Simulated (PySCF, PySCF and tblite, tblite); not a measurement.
# C5H8O: a path driven as rotation about a bond, and NMR exchange, part 2 of 2

PySCF and tblite. Atoms count from 0. The steps go on from the part before.

## Step 9: Shieldings, end: PBE0/pcSseg-1

The job: settings as JSON, then the geometry in Å.

```
{"job": {"kind": "nmr", "xc": "PBE0", "basis": "pcSseg-1", "pop": false}, "charge": 0, "multiplicity": 1}
C     -0.783505     0.332602    -1.287857
C     -0.541467    -0.182479    -0.073455
C     -1.547293    -0.970934     0.703559
C      0.782415    -0.000529     0.605929
C      1.875523     0.778864    -0.085008
O      0.959428    -0.482497     1.704289
H     -0.033718     0.905744    -1.837451
H     -1.752131     0.195440    -1.776886
H     -1.745376    -0.492315     1.674752
H     -2.491788    -1.072004     0.152398
H     -1.155630    -1.973035     0.936063
H      2.144992     0.316113    -1.046508
H      1.554708     1.810841    -0.293456
H      2.755095     0.796518     0.569502
```

The program printed:

```text
coarse grid: 11480 points
cycle   1  E = -270.0243537227  dE =  6.701e-01  |g| = 7.934e-01  |ddm| = 3.295e+00
cycle   2  E = -269.6454078757  dE =  3.789e-01  |g| = 1.597e+00  |ddm| = 3.014e+00
cycle   3  E = -270.1475944894  dE = -5.022e-01  |g| = 1.781e-01  |ddm| = 2.421e+00
cycle   4  E = -270.1549087274  dE = -7.314e-03  |g| = 5.460e-02  |ddm| = 1.973e-01
cycle   5  E = -270.1555513996  dE = -6.427e-04  |g| = 1.702e-02  |ddm| = 6.367e-02
cycle   6  E = -270.1556166581  dE = -6.526e-05  |g| = 6.369e-03  |ddm| = 1.930e-02
cycle   7  E = -270.1556263023  dE = -9.644e-06  |g| = 1.611e-03  |ddm| = 6.040e-03
final grid: 110224 points
cycle   8  E = -270.2024762887  dE = -1.855e-05  |g| = 1.321e-02  |ddm| = 3.271e-02
cycle   9  E = -270.2023852399  dE =  9.105e-05  |g| = 2.551e-02  |ddm| = 3.462e-02
cycle  10  E = -270.2025106478  dE = -1.254e-04  |g| = 2.564e-03  |ddm| = 2.522e-02
cycle  11  E = -270.2025120655  dE = -1.418e-06  |g| = 2.220e-04  |ddm| = 2.165e-03
cycle  12  E = -270.2025120717  dE = -6.199e-09  |g| = 1.539e-04  |ddm| = 3.536e-04
cycle  13  E = -270.2025120772  dE = -5.536e-09  |g| = 3.972e-05  |ddm| = 1.481e-04
cycle  14  E = -270.2025120776  dE = -4.246e-10  |g| = 9.814e-06  |ddm| = 5.710e-05
converged SCF energy = -270.2025120776

GIAO shielding tensors (ppm)
atom      isotropic    diamagn.    paramagn.     s11        s22        s33       span
  0 C       52.305     255.759    -203.454    -62.371     68.180    151.107    213.478
  1 C       30.812     264.782    -233.970    -80.556     29.331    143.662    224.218
  2 C      163.748     244.995     -81.247    154.985    155.479    180.779     25.793
  3 C      -16.361     247.736    -264.097   -103.906    -42.740     97.563    201.469
  4 C      157.862     253.238     -95.376    141.775    144.425    187.387     45.612
  5 O     -354.613     401.061    -755.675   -985.240   -413.196    334.596   1319.836
  6 H       25.234      32.542      -7.309     23.173     24.117     28.411      5.239
  7 H       25.219      30.781      -5.562     22.561     24.299     28.797      6.237
  8 H       29.210      29.014       0.196     25.544     27.383     34.703      9.158
  9 H       29.828      29.441       0.387     25.905     29.153     34.425      8.520
 10 H       29.201      29.015       0.186     25.519     27.401     34.683      9.164
 11 H       28.808      30.416      -1.608     25.283     28.791     32.350      7.067
 12 H       28.809      30.423      -1.613     25.288     28.785     32.355      7.067
 13 H       29.284      28.801       0.483     25.934     27.965     33.954      8.020
```

Run time: 9.2 s. Hardware: 1 thread of Intel Xeon 6975P-C, shared host; peak memory 0.73 GiB.

In short: HOMO -7.33 eV, LUMO -1.54 eV; dipole 2.81 D.

## Step 10: Kinetics and line shapes

The job: settings as JSON, then the geometry in Å.

```
{"job": {"smiles": "C=C(C)C(C)=O", "charge": 0, "mult": 1, "motion": "rotation", "what": "diene or enone", "atoms": [1, 3], "drives": [{"terms": [["t", [0, 1, 3, 4], 0.25], ["t", [0, 1, 3, 5], 0.25], ["t", [2, 1, 3, 4], 0.25], ["t", [2, 1, 3, 5], 0.25]], "by": 180, "n": 12}], "study": "path", "level": {"kind": "nmr", "xc": "PBE0", "basis": "pcSseg-1"}, "fields": [90, 270, 600], "first": 2, "seed": 824, "refine": {"xc": "PBE0", "basis": "def2-SVP"}, "kind": "path"}, "charge": 0, "multiplicity": 1}
C     -1.614381     1.080340    -0.541702
C     -0.623746     0.260568    -0.194978
C     -0.807486    -1.221878    -0.092866
C      0.710562     0.858305     0.098925
C      1.809590    -0.096878     0.491759
O      0.903856     2.051293     0.026436
H     -1.442319     2.141870    -0.604303
H     -2.605589     0.726369    -0.769308
H     -0.591885    -1.571453     0.915438
H     -1.832663    -1.488447    -0.337158
H     -0.142960    -1.743749    -0.779531
H      1.531356    -0.638737     1.392835
H      1.981071    -0.819720    -0.302574
H      2.723914     0.461645     0.674863
```

The program printed:

```text
stationary points (kcal/mol above the start)
  n  kind          group   xTB      DFT    lowest mode
  0  minimum      Cs       0.00     0.00      26.9
  1  saddle       C1       2.42     4.27     -57.4
  2  minimum      Cs       0.22    -1.82      22.9

GFN2-xTB energies: T/K, barrier G, reaction G (kcal/mol), k forward, k back (1/s)
 150.00     2.05     0.05   6.48e+09   7.64e+09
 200.00     2.09     0.02   4.37e+10   4.57e+10
 250.00     2.14    -0.01   1.42e+11   1.38e+11
 298.15     2.19    -0.04   3.08e+11   2.87e+11
 350.00     2.26    -0.07   5.65e+11   5.09e+11
 400.00     2.34    -0.10   8.81e+11   7.76e+11
 500.00     2.51    -0.16   1.66e+12   1.42e+12

PBE0-D3(BJ)/def2-SVP energies: T/K, barrier G, reaction G (kcal/mol), k forward, k back (1/s)
 150.00     4.49    -1.84   1.81e+06   3.74e+03
 200.00     4.53    -1.87   9.44e+07   8.46e+05
 250.00     4.57    -1.91   1.05e+09   2.26e+07
 298.15     4.63    -1.93   5.02e+09   1.92e+08
 350.00     4.70    -1.96    1.7e+10   1.01e+09
 400.00     4.78    -1.99    4.1e+10   3.34e+09
 500.00     4.95    -2.05   1.43e+11   1.81e+10

PBE0/pcSseg-1 + D3(BJ) energies: T/K, barrier G, reaction G (kcal/mol), k forward, k back (1/s)
 150.00     3.89    -2.00   1.33e+07   1.64e+04
 200.00     3.93    -2.03   4.21e+08   2.56e+06
 250.00     3.98    -2.06   3.46e+09   5.48e+07
 298.15     4.04    -2.09   1.37e+10   4.04e+08
 350.00     4.11    -2.12   3.99e+10    1.9e+09
 400.00     4.18    -2.15   8.65e+10   5.81e+09
 500.00     4.36    -2.20   2.59e+11   2.83e+10
```

Barriers by level (kcal/mol; entropies in cal/(mol K)). Zero-point and thermal terms come from xTB in every row. ΔG‡ leaves symmetry out; the rate counts equivalent paths (a factor of 2); effective ΔG‡, where given, is the barrier that would give that rate by Eyring's equation alone:

```csv
level,ΔE‡,with zero-point,ΔH‡,ΔS‡,ΔG‡ (298 K),ΔE of reaction,k at 298 K (1/s),effective ΔG‡
GFN2-xTB,2.42,1.95,1.68,-1.7,2.19,0.22,3.1e+11,1.78
PBE0-D3(BJ)/def2-SVP,4.86,4.39,4.12,-1.7,4.63,-1.67,5e+09,4.22
PBE0/pcSseg-1 + D3(BJ),4.27,3.80,3.52,-1.7,4.04,-1.82,1.4e+10,3.62
```

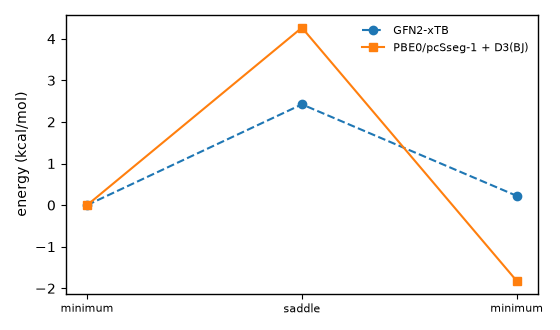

The xTB stationary points, at both levels.

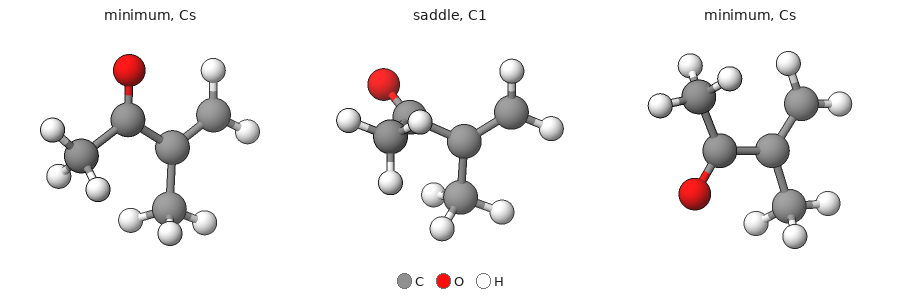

The stationary points in order.

Sites that the driver pairs across this motion, and where their lines would merge (no couplings; faster rotations, inversion at nitrogen or exchange between molecules can average them sooner):

```csv
nucleus,sites: shielding (ppm),proton frequency (MHz),spread (Hz),coalescence (K),lines at 298 K
¹⁷O,O5: -310.0; O5 (end): -354.6,600,3631,not given,–
¹³C,C1: 38.0; C1 (end): 30.8,600,1083,not given,–
¹³C,C3: -13.5; C3 (end): -16.4,600,435,not given,–
¹H,H6: 24.56; H6 (end): 25.23,600,404,not given,–
¹³C,C4: 155.2; C4 (end): 157.9,600,396,not given,–
¹³C,C0: 49.8; C0 (end): 52.3,600,381,not given,–
¹H,H7: 25.67; H7 (end): 25.22,600,269,not given,–
¹³C,C2: 163.0; C2 (end): 163.7,600,120,not given,–
```

A dash: the driver gave no coalescence for this row (it judged the minor form too scarce).

Rows that set an atom against itself at the end compare its shielding in the two forms.

Lines of quadrupolar nuclei are broad, so their coalescence could hardly be seen.

## Step 11: Summary of results

The summary covers parts 1 to 2.

| quantity | value |
| --- | --- |
| barrier (PBE0/pcSseg-1 + D3(BJ)) | ΔE‡ 4.3, ΔG‡(298 K) 4.0 kcal/mol |
| barrier (GFN2-xTB) | ΔE‡ 2.4 kcal/mol |
| rate at 298 K | 1.4e+10 s⁻¹ |
| end of the path | -1.8 kcal/mol from the start |

DFT puts the top 4.3 kcal/mol above the start (xTB: 2.4); the rate from the DFT barrier is 1.4e+10 s⁻¹ at 298 K. An error of 1.4 kcal/mol changes that rate tenfold.
